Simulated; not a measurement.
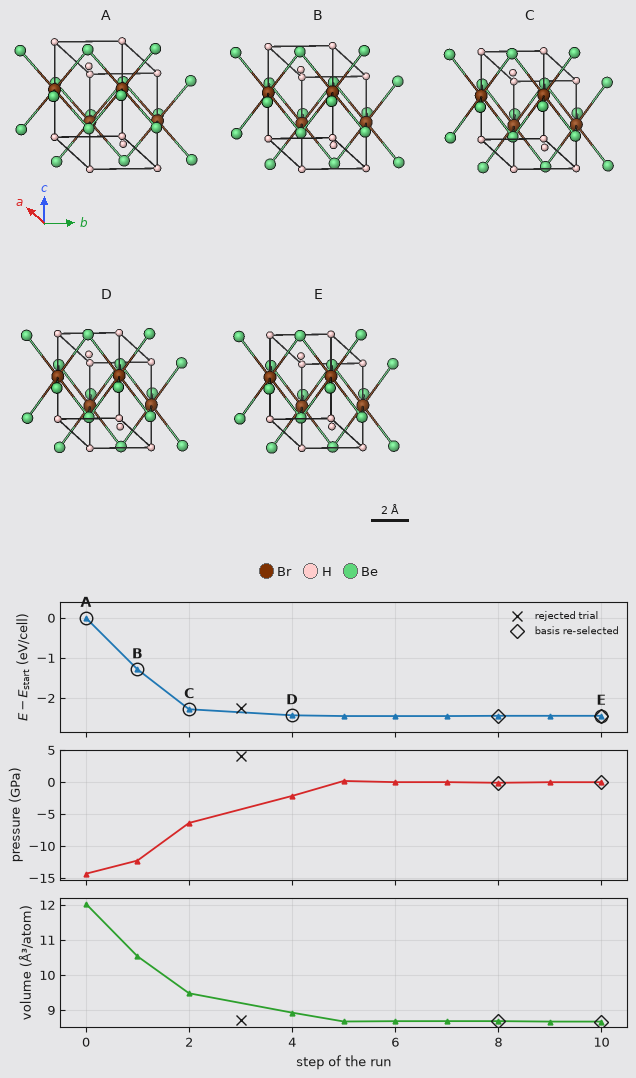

Frames of a relaxation of a crystal of Be2H3Br (a generated structure, set up in P-3m1), marked on the history of the run. A ball-and-stick model of the cell of the calculation, reduced to other axes, seen from a free direction. Lengths and directions refer to the drawn axes.

The start is a swapped structure.

All numbers below come from DFT, PAW plane waves, PBE. Set-up: plane-wave cutoff 420 eV; k-point mesh 8 × 8 × 4; occupations fermi dirac; smearing width 0.0192 eV; no spin polarisation; cell and atoms relaxed; force threshold 0.03 eV/Å; at most 80 steps.

### What happens along the run?

The energy falls by 2.441 eV per cell of the calculation in 7 accepted moves (10 points after the start). The largest force component goes from 1.4 to 0.00063 eV/Å. The pressure goes from −14.31 to −0.01 GPa. The line search rejected the trial step at point 3 of the run. The SCF was repeated twice at an unchanged geometry on a basis and grid sized afresh for the cell, which shifted the energy by 6.4 meV per cell of the calculation at most. The largest moves relative to the cell, 0.39 Å, are those of Be atoms. Largest moves by element: Be 0.39 Å, H 0.05 Å. Br stays in place. The drawn cell changes as follows: a = b 3.663 → 3.308 Å (−9.7 %), c 6.212 → 5.492 Å (−11.6 %); the volume changes by −27.9 %. Among the contacts that change: Be–H 2.143 → 1.455 Å, Br–Br 3.663 → 3.308 Å, Be–Br 2.821 → 2.798 Å. New bonds form: Be–H (2.14 → 1.45 Å). The space group stays P-3m1 (No. 164). Cost: 67 s on 2 threads of Intel(R) Xeon(R) Platinum 8259CL CPU @ 2.50GHz (Skylake/Cascade Lake) (shared host), peak memory 0.5 GiB. From step 0 to 1: Be atoms move most (0.17 Å), volume −12.4 %, energy −1.283 eV per cell of the calculation. From step 1 to 2: Be atoms move most (0.18 Å), volume −10.0 %, energy −0.994 eV per cell of the calculation. From step 2 to 4: Be atoms move most (0.05 Å), volume −5.8 %, energy −0.151 eV per cell of the calculation. From step 4 to 10: H atoms move most (0.02 Å), volume −2.9 %, energy −12.5 meV per cell of the calculation.
